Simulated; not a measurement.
## SiC/Be2C/Hf: a contact from a semiconductor to a metal

Wanted: barrier heights, local density of states and T(E) for SiC/Be2C/Hf. The semiconductor is SiC zinc blende(111), undoped, with its far face capped by hydrogen, and the metal is Hf hcp(0001), with Be2C fluorite(111) between them (whole trilayers). After relaxation the nearest pair at the metal is Hf–Be at 2.57 Å, at a slant. The common net has a side of 3.062 Å, which strains the semiconductor by -1.1 %, the layer between by +0.0 % and the metal by -4.3 %, against typed lattice constants near PBE's. The first steps treat the bulk crystals alone.

Program: an electronic-structure code. Level of theory: PBE DFT, plane waves, PAW files, in the first sound run; inputs show where later runs differ. Results are calculated unless marked as measured.

**1. Starting point**

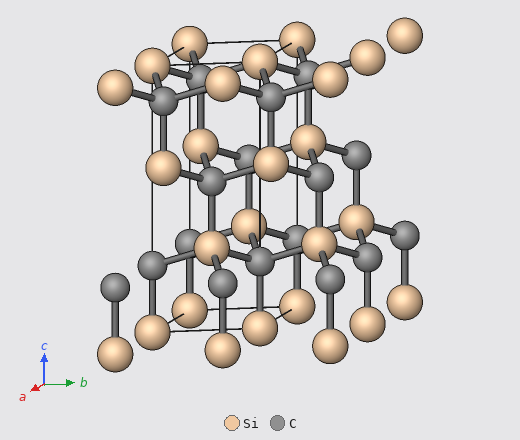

The cell as given, slightly off an axis (silicon light orange, carbon grey). 2×2×1 cells are drawn. Bonds to atoms that aren't drawn are left out. Some periodic images of atoms are drawn too.

**2. Layer spacing of the electrode, 6 atoms, electrode SiC zinc blende(111)**

The electrode is held to the junction's net and relaxed along the normal; its spacing is used for the ideal lead layers.

The input, input.yaml:

```yaml
crystal:
  lattice:
    - [3.062, 0.0, 0.0]
    - [-1.531, 2.6517697864, 0.0]
    - [0.0, 0.0, 7.6466139985]
  atoms:
    - { symbol: Si, position: [0.0, 0.0, 0.0] }
    - { symbol: C, position: [0.0, 0.0, 0.25] }
    - { symbol: Si, position: [0.3333333333, 0.6666666667, 0.3333333333] }
    - { symbol: C, position: [0.3333333333, 0.6666666667, 0.5833333333] }
    - { symbol: Si, position: [0.6666666667, 0.3333333333, 0.6666666667] }
    - { symbol: C, position: [0.6666666667, 0.3333333333, 0.9166666667] }
kpoints:
  mp_grid: { grid: [12, 12, 4] }
scf:
  occupations: { method: fermi_dirac, width: 0.1 }
  max_iter: 150
hamiltonian:
  xc: pbe
relax:
  f_tol: 0.01
  max_steps: 40
  cell: { fix: [a, b, angles] }
```

Run with:

```sh
dft run input.yaml --threads 4 --pin off --max-ram 10240MiB --backend cpu --events-out ev --progress --plain --runs-dir out
```

Numbers of over 12 decimals in the logs are rounded to 6 here.

Output:

```text
Engine: dft, aarch64-unknown-linux-gnu
Pseudopotentials: kind: paw
Pseudopotential: Si, paw, valence charge 4, recommended cutoff 420 eV (normal), Si.paw
Pseudopotential: C, paw, valence charge 4, recommended cutoff 420 eV (normal), C.paw
Functional definition: PBE
  parameter kappa = 0.804
  parameter beta = 0.066725
  exchange = pbe_x(kappa = kappa, mu = beta*pi^2/3)
  correlation = pbe_c(beta = beta)
Crystal: 6 atoms, lattice volume = 62.088 Å³
Basis set: ecut = 420 eV, 1213 PW (Γ), exchange–correlation on 48×48×108 points (8 copies of the dense FFT grid, shifted against one another)
Bands: 18, of which v1, the nominal top of the filled ones, is band 12 counted from 1 (11 counted from 0)
Symmetry: 18 space group operations
Space group: R3m (ITA 160), of the structure as read, at distance tolerance 4.0e-5 Å
k-points: 69 of 576 (time reversal used)
Non-local potential: Si, projectors of the file, l = 0: 2, l = 1: 2, l = 2: 2
Non-local potential: C, projectors of the file, l = 0: 2, l = 1: 2, l = 2: 1
PAW form: soft (Blöchl's): semilocal exchange-correlation on the pseudo side does not see the compensation charge
PAW one-centre angular grid: Si, 110 points (default); XC on 64 Gauss nodes
PAW one-centre angular grid: C, 110 points (default); XC on 64 Gauss nodes
Initial density: superposition of atomic densities (neutral atoms: chi_scale 0, normalization atom), corrected by the library's trained network
Initial wavefunctions: pseudopotential atomic-orbital guess
Functional: x = pbe(κ = 0.804, μ = 0.219515), c = pbe(β = 0.066725)
SCF iter   1: F=—  HF=-2661.445163 eV  |F-HF|=—  |Δ(HF+E_count)|=         —  Δρ=2.25e-3  dr2=3.21e-3  ethr=1.77e-3  ⟨swp⟩=5.8  Hψ=7201  notcnv=0
preconditioner: auto → none  [insulator: Δε(μ)=1.292 eV  Ē_g=11.957 eV  σ=0.100 eV  W_gap=1.00  n_scr=4 (ndim 8)  ℏωp=23.1 eV  f_vac=0.000  D(μ)=0.00/eV (n_scr^D=0)  ε∞_Penn≈4.7]
SCF iter   2: F=—  HF=-2661.445259 eV  |F-HF|=—  |Δ(HF+E_count)|=   9.58e-5  Δρ=5.54e-4  dr2=5.37e-5  ethr=1.34e-5  ⟨swp⟩=2.3  Hψ=2575  notcnv=0
SCF iter   3: F=—  HF=-2661.445442 eV  |F-HF|=—  |Δ(HF+E_count)|=   1.83e-4  Δρ=2.57e-4  dr2=1.11e-5  ethr=2.24e-7  ⟨swp⟩=2.8  Hψ=1979  notcnv=0
iter 4 did not close the SCF: its close was put off for the readings that it lacked (scf_convergence_deferred on its scf_iter line)
SCF iter   4: F=-2661.445487 eV  HF=-2661.445487 eV  |F-HF|=1.77e-7  |Δ(HF+E_count)|=   4.53e-5  Δρ=1.35e-5  dr2=5.08e-8  ethr=4.62e-8  ⟨swp⟩=2.0  Hψ=1946  notcnv=0
iter 5 did not close the SCF: its close was put off for the readings that it lacked (scf_convergence_deferred on its scf_iter line)
SCF iter   5: F=-2661.445487 eV  HF=-2661.445487 eV  |F-HF|=8.09e-10  |Δ(HF+E_count)|=   1.98e-7  Δρ=1.78e-6  dr2=1.58e-9  ethr=2.12e-10  ⟨swp⟩=2.0  Hψ=1970  notcnv=0
SCF iter   6: F=-2661.445487 eV  HF=-2661.445487 eV  |F-HF|=9.23e-11  |Δ(HF+E_count)|=   1.06e-9  Δρ=4.27e-7  dr2=6.74e-11  ethr=6.57e-12  ⟨swp⟩=1.3  Hψ=3547  notcnv=0
SCF 1 converged in 6 iterations: F = -2661.445487 eV  dr2 = 6.74e-11
  greatest PAW one-centre occupation: 0.645 electrons in one spin orbital (limit 2), on the C atom at site 5 (counted from 0), in its partial waves of l = 0
relax step   1: F+E_penalty+E_count = -2661.44548731 eV  Δ(F+E_penalty+E_count) = +0.000e0 eV  max|allowed force component| = 1.678e-1 eV/Å  Δτ_max = 0.0000 Å  P = +3.336 GPa  Ω = 62.088 Å³  fix = [a, b, alpha, beta, gamma]  reactions: a +6.807, b +6.807 GPa  (6 SCF iters, dr2 threshold 1.00e-7 eV, accepted)
Crystal: 6 atoms, lattice volume = 61.856 Å³
Initial density: handed on by an earlier stage of this run
Initial wavefunctions: those handed on with the density
iter 1 solved again at ethr=3.42e-6 eV; its pass at ethr=3.10e-3 eV (dr2=8.20e-4 eV) is discarded
SCF iter   1: F=—  HF=-2661.449969 eV  |F-HF|=—  |Δ(HF+E_count)|=         —  Δρ=1.14e-3  dr2=8.77e-4  ethr=3.42e-6  ⟨swp⟩=2.8  Hψ=6910  notcnv=0
preconditioner: auto → none  [insulator: Δε(μ)=1.330 eV  Ē_g=12.000 eV  σ=0.100 eV  W_gap=1.00  n_scr=4 (ndim 8)  ℏωp=23.1 eV  f_vac=0.000  D(μ)=0.00/eV (n_scr^D=0)  ε∞_Penn≈4.7]
SCF iter   2: F=—  HF=-2661.449683 eV  |F-HF|=—  |Δ(HF+E_count)|=   2.86e-4  Δρ=2.84e-4  dr2=3.79e-5  ethr=3.42e-6  ⟨swp⟩=2.1  Hψ=1889  notcnv=0
SCF iter   3: F=—  HF=-2661.449708 eV  |F-HF|=—  |Δ(HF+E_count)|=   2.57e-5  Δρ=7.86e-5  dr2=2.00e-6  ethr=1.58e-7  ⟨swp⟩=2.2  Hψ=2088  notcnv=0
iter 4 did not close the SCF: its close was put off for the readings that it lacked (scf_convergence_deferred on its scf_iter line)
SCF iter   4: F=-2661.449709 eV  HF=-2661.449709 eV  |F-HF|=3.01e-8  |Δ(HF+E_count)|=   1.20e-7  Δρ=1.21e-5  dr2=3.70e-8  ethr=8.33e-9  ⟨swp⟩=2.0  Hψ=2070  notcnv=0
iter 5 did not close the SCF: its close was put off for the readings that it lacked (scf_convergence_deferred on its scf_iter line)
SCF iter   5: F=-2661.449709 eV  HF=-2661.449709 eV  |F-HF|=7.31e-10  |Δ(HF+E_count)|=   3.32e-8  Δρ=1.43e-6  dr2=6.96e-10  ethr=1.54e-10  ⟨swp⟩=2.8  Hψ=2153  notcnv=0
SCF iter   6: F=-2661.449709 eV  HF=-2661.449709 eV  |F-HF|=2.27e-11  |Δ(HF+E_count)|=  8.55e-10  Δρ=2.47e-7  dr2=1.65e-11  ethr=2.90e-12  ⟨swp⟩=1.0  Hψ=3538  notcnv=0
SCF 2 converged in 6 iterations: F = -2661.449709 eV  dr2 = 1.65e-11
  greatest PAW one-centre occupation: 0.646 electrons in one spin orbital (limit 2), on the C atom at site 5 (counted from 0), in its partial waves of l = 0
relax step   2: F+E_penalty+E_count = -2661.44970862 eV  Δ(F+E_penalty+E_count) = -4.221e-3 eV  max|allowed force component| = 1.376e-1 eV/Å  Δτ_max = 0.0001 Å  P = +4.158 GPa  Ω = 61.856 Å³  energy of the carried Pulay correction = +4.177e-4 eV  fix = [a, b, alpha, beta, gamma]  reactions: a +6.979, b +6.979 GPa  (6 SCF iters, dr2 threshold 6.00e-7 eV, accepted)
Crystal: 6 atoms, lattice volume = 61.717 Å³
iter 1 solved again at ethr=2.31e-6 eV; its pass at ethr=3.10e-3 eV (dr2=5.53e-4 eV) is discarded
SCF iter   1: F=—  HF=-2661.451953 eV  |F-HF|=—  |Δ(HF+E_count)|=         —  Δρ=1.02e-3  dr2=6.25e-4  ethr=2.31e-6  ⟨swp⟩=2.7  Hψ=6809  notcnv=0
preconditioner: auto → none  [insulator: Δε(μ)=1.315 eV  Ē_g=12.016 eV  σ=0.100 eV  W_gap=1.00  n_scr=4 (ndim 8)  ℏωp=23.2 eV  f_vac=0.000  D(μ)=0.00/eV (n_scr^D=0)  ε∞_Penn≈4.7]
SCF iter   2: F=—  HF=-2661.451720 eV  |F-HF|=—  |Δ(HF+E_count)|=   2.33e-4  Δρ=2.84e-4  dr2=3.46e-5  ethr=2.31e-6  ⟨swp⟩=2.4  Hψ=1945  notcnv=0
SCF iter   3: F=—  HF=-2661.451729 eV  |F-HF|=—  |Δ(HF+E_count)|=   9.67e-6  Δρ=6.49e-5  dr2=1.22e-6  ethr=1.44e-7  ⟨swp⟩=2.6  Hψ=2050  notcnv=0
iter 4 did not close the SCF: its close was put off for the readings that it lacked (scf_convergence_deferred on its scf_iter line)
SCF iter   4: F=-2661.451729 eV  HF=-2661.451729 eV  |F-HF|=7.45e-9  |Δ(HF+E_count)|=   3.54e-8  Δρ=1.21e-5  dr2=4.23e-8  ethr=5.10e-9  ⟨swp⟩=2.1  Hψ=2046  notcnv=0
iter 5 did not close the SCF: its close was put off for the readings that it lacked (scf_convergence_deferred on its scf_iter line)
SCF iter   5: F=-2661.451729 eV  HF=-2661.451729 eV  |F-HF|=4.53e-10  |Δ(HF+E_count)|=   1.23e-8  Δρ=1.26e-6  dr2=5.01e-10  ethr=1.76e-10  ⟨swp⟩=2.2  Hψ=2077  notcnv=0
SCF iter   6: F=-2661.451729 eV  HF=-2661.451729 eV  |F-HF|=1.64e-11  |Δ(HF+E_count)|=  5.22e-10  Δρ=2.13e-7  dr2=1.12e-11  ethr=2.09e-12  ⟨swp⟩=1.0  Hψ=3520  notcnv=0
SCF 3 converged in 6 iterations: F = -2661.451729 eV  dr2 = 1.12e-11
relax step   3: F+E_penalty+E_count = -2661.45172934 eV  Δ(F+E_penalty+E_count) = -2.021e-3 eV  max|allowed force component| = 3.960e-2 eV/Å  Δτ_max = 0.0022 Å  P = +4.638 GPa  Ω = 61.717 Å³  energy of the carried Pulay correction = +6.682e-4 eV  fix = [a, b, alpha, beta, gamma]  reactions: a +6.914, b +6.914 GPa  (6 SCF iters, dr2 threshold 6.00e-7 eV, accepted)
[...]
relax step   4: F+E_penalty+E_count = -2661.45183903 eV  Δ(F+E_penalty+E_count) = -1.097e-4 eV  max|allowed force component| = 3.415e-3 eV/Å  Δτ_max = 0.0010 Å  P = +4.568 GPa  Ω = 61.733 Å³  energy of the carried Pulay correction = +6.391e-4 eV  fix = [a, b, alpha, beta, gamma]  reactions: a +6.820, b +6.820 GPa  (6 SCF iters, dr2 threshold 9.80e-8 eV, accepted)
[...]
relax step   5: F+E_penalty+E_count = -2661.45182716 eV  Δ(F+E_penalty+E_count) = +1.187e-5 eV  max|allowed force component| = 4.087e-5 eV/Å  Δτ_max = 0.0001 Å  P = +4.537 GPa  Ω = 61.741 Å³  energy of the carried Pulay correction = +6.243e-4 eV  fix = [a, b, alpha, beta, gamma]  reactions: a +6.804, b +6.804 GPa  (6 SCF iters, dr2 threshold 1.02e-8 eV, accepted)
Initial wavefunctions: pseudopotential atomic-orbital guess (no wavefunctions were taken with the density)
iter 1 solved again at ethr=7.74e-8 eV; its pass at ethr=3.10e-3 eV (dr2=1.86e-5 eV) is discarded
SCF iter   1: F=—  HF=-2661.451238 eV  |F-HF|=—  |Δ(HF+E_count)|=         —  Δρ=2.79e-5  dr2=6.69e-8  ethr=7.74e-8  ⟨swp⟩=3.0  Hψ=10496  notcnv=0
preconditioner: auto → none  [insulator: Δε(μ)=1.304 eV  Ē_g=12.010 eV  σ=0.100 eV  W_gap=1.00  n_scr=4 (ndim 8)  ℏωp=23.2 eV  f_vac=0.000  D(μ)=0.00/eV (n_scr^D=0)  ε∞_Penn≈4.7]
SCF iter   2: F=—  HF=-2661.451256 eV  |F-HF|=—  |Δ(HF+E_count)|=   1.78e-5  Δρ=1.42e-5  dr2=1.56e-8  ethr=2.79e-10  ⟨swp⟩=2.1  Hψ=2078  notcnv=0
SCF iter   3: F=—  HF=-2661.451256 eV  |F-HF|=—  |Δ(HF+E_count)|=   5.81e-8  Δρ=2.75e-6  dr2=7.77e-10  ethr=6.51e-11  ⟨swp⟩=2.1  Hψ=2040  notcnv=0
iter 4 did not close the SCF: its close was put off for the readings that it lacked (scf_convergence_deferred on its scf_iter line)
SCF iter   4: F=-2661.451256 eV  HF=-2661.451256 eV  |F-HF|=2.27e-11  |Δ(HF+E_count)|=   2.24e-9  Δρ=4.68e-7  dr2=5.34e-11  ethr=3.24e-12  ⟨swp⟩=2.6  Hψ=2119  notcnv=0
iter 5 did not close the SCF: its close was put off for the readings that it lacked (scf_convergence_deferred on its scf_iter line)
SCF iter   5: F=-2661.451256 eV  HF=-2661.451256 eV  |F-HF|=1.82e-12  |Δ(HF+E_count)|=  3.09e-11  Δρ=1.60e-7  dr2=7.02e-12  ethr=1.00e-12  ⟨swp⟩=1.0  Hψ=1242  notcnv=0
SCF iter   6: F=-2661.451256 eV  HF=-2661.451256 eV  |F-HF|=9.09e-13  |Δ(HF+E_count)|=  9.09e-13  Δρ=2.46e-8  dr2=1.91e-13  ethr=1.00e-12  ⟨swp⟩=2.8  Hψ=3834  notcnv=0
SCF 6 converged in 6 iterations: F = -2661.451256 eV  dr2 = 1.91e-13
relax step   6: F+E_penalty+E_count = -2661.45125563 eV  Δ(F+E_penalty+E_count) = +5.715e-4 eV  max|allowed force component| = 2.726e-5 eV/Å  Δτ_max = 0.0000 Å  P = +4.521 GPa  Ω = 61.741 Å³  fix = [a, b, alpha, beta, gamma]  reactions: a +6.795, b +6.795 GPa  stress off target by 2.77e-2 GPa on what of the cell is left free  SCF on the basis re-selected at this cell (its energy is not comparable with the rows above)  (6 SCF iters)
basis re-selected at this cell: Δ(F+E_penalty+E_count) = +5.715e-4 eV, ΔP = -0.016 GPa vs the last step (what re-selecting the basis moved, of the pressure what is left beyond the Pulay correction that the steps carried, after the strain that the cell walked since its last selection, with what the two solves' SCF thresholds leave and, on support functions, any second-order correction that the steps lacked; it is no m [...]
SCF converged after 6 iterations
Free energy (F): -2661.451256 eV
Harris-Foulkes:  -2661.451256 eV  (|F-HF|=9.09e-13)
Internal energy: -2661.451193 eV  (E = F + TS)
E sigma→0 (E₀):  -2661.451224 eV
Entropy (-TS):   -0.000063 eV (-0.010 meV/atom)
Fermi energy:    10.323045 eV
--- Per-component energies (eV) ---
  E_band       = 87.397049
  E_kinetic    = 408.053355
  E_local      = -312.239652  (includes V_loc(G=0)·N_el)
  E_nonlocal   = 155.758674
  E_hartree    = 96.016873
  E_xc         = -316.800247
  E_vxc        = -328.487491  (∫ρ·V_xc dr)
  E_paw        = -1836.350423  (= ΣΔE_a)
  E_vpaw       = -27.721629  (= ΣTr[D̂ρ^β])
  E_aug_tail   = 0.000039  (compensation charges beyond the density's cutoff)
  E_ewald      = -855.889812
  E_smearing   = -0.000063  (= −TS)
  E_closure    = -0.000000  (closes the sum)
  Σ components = -2661.451256   (vs F -2661.451256, Δ=0.00e0)
--- Forces (eV/Å), atoms counted from 1 ---
  atom   1  Si     0.00000000    -0.00000000    -0.00002702
  atom   2  C      0.00000000     0.00000000     0.00002751
  atom   3  Si     0.00000000    -0.00000000    -0.00002702
  atom   4  C      0.00000000     0.00000000     0.00002751
  atom   5  Si    -0.00000000    -0.00000000    -0.00002702
  atom   6  C      0.00000000     0.00000000     0.00002751
  max |Σ_I F_I| component: 1.47e-6 eV/Å
--- Stress (GPa, compression-positive) ---
        6.795109      -0.000000      -0.000000
        0.000000       6.795109      -0.000000
       -0.000000      -0.000000      -0.027690
  P = ⅓ Tr σ = 4.5208 GPa (45.208 kbar)
--- Relaxed structure (5 steps of the walk, 5 accepted, 1 SCFs on fresh bases) ---
  F+E_penalty+E_count = -2661.45125563 eV   max|allowed force component| = 2.726e-5 eV/Å   (the final SCF, on the basis selected at the relaxed cell)
  cell:  # Å, volume = 61.7409 Å³
    - [3.062000, 0, 0]
    - [-1.531000, 2.651770, 0]
    - [0, 0, 7.603824]
  atoms:
    - { symbol: Si, position: [0, 0, 0.000448966] }
    - { symbol: C, position: [0, 0, 0.249551] }
    - { symbol: Si, position: [0.333333, 0.666667, 0.333782] }
    - { symbol: C, position: [0.333333, 0.666667, 0.582884] }
    - { symbol: Si, position: [0.666667, 0.333333, 0.667116] }
    - { symbol: C, position: [0.666667, 0.333333, 0.916218] }
```

It took 11 s on 4 threads of Arm Neoverse V2, shared host; peak memory 0.42 GiB; 42 s of CPU time.

Step by step:

| step | energy less that of the first step (eV) | largest force component (eV/Å) | pressure (GPa) | volume (Å³) |
| --- | --- | --- | --- | --- |
| 1 | 0.0000 | 0.1678 | 3.34 | 62.09 |
| 2 | -0.0042 | 0.1376 | 4.16 | 61.86 |
| 3 | -0.0062 | 0.0396 | 4.64 | 61.72 |
| 4 | -0.0064 | 0.0034 | 4.57 | 61.73 |
| 5 | -0.0063 | 0.0000 | 4.54 | 61.74 |
| 6* | -0.0058 | 0.0000 | 4.52 | 61.74 |

Relaxation steps marked * repeat the geometry before them on a plane-wave basis chosen anew for their cell, so energy and pressure can jump there.

Forces are held to the 18 operations that the run works with; a distortion that breaks them can't arise in this run.

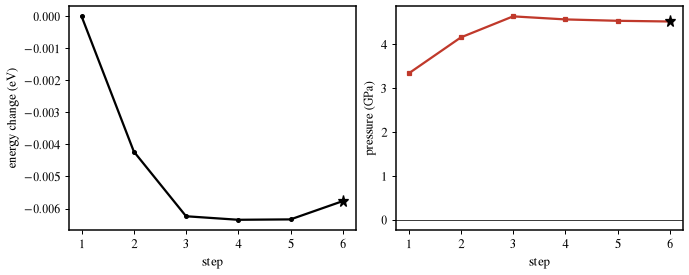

Energy and pressure along the relaxation. Stars mark steps on a basis chosen anew.

| conventional cell, symmetrised | before | after | change |
| --- | --- | --- | --- |
| a (Å) | 3.062 | 3.062 | +0.0 % |
| b (Å) | 3.062 | 3.062 | +0.0 % |
| c (Å) | 7.647 | 7.604 | -0.6 % |
| volume (Å³/atom) | 10.35 | 10.29 | -0.6 % |

Final coordinates:

```cif
data_structure
_symmetry_space_group_name_H-M 'P 1'
_symmetry_Int_Tables_number 1
_cell_length_a 3.0620
_cell_length_b 3.0620
_cell_length_c 7.6038
_cell_angle_alpha 90.000
_cell_angle_beta 90.000
_cell_angle_gamma 120.000
_cell_volume 61.74
loop_
_atom_site_label
_atom_site_type_symbol
_atom_site_fract_x
_atom_site_fract_y
_atom_site_fract_z
_atom_site_occupancy
Si1 Si 0.00000 0.00000 0.00045 1
C2 C 0.00000 0.00000 0.24955 1
Si3 Si 0.33333 0.66667 0.33378 1
C4 C 0.33333 0.66667 0.58288 1
Si5 Si 0.66667 0.33333 0.66712 1
C6 C 0.66667 0.33333 0.91622 1
```

Numbers from this step:

```yaml
free_energy: -2661.4513 eV
fermi_energy: 10.32 eV
pressure: 4.521 GPa
```

The relaxation ends with a largest force component of 2.7e-5 eV/Å.

(Part 1 of 5 ends here.)

[Logs are printed without paths, hosts, clocks, repeated set-up lines and the standing remarks that a program may print on its own settings, such as how far it seeks lower states.]

[Hosts, paths, dates, database ids (printed as entryN), source tags and the programs' standing remarks are cut or masked in the printed files.]
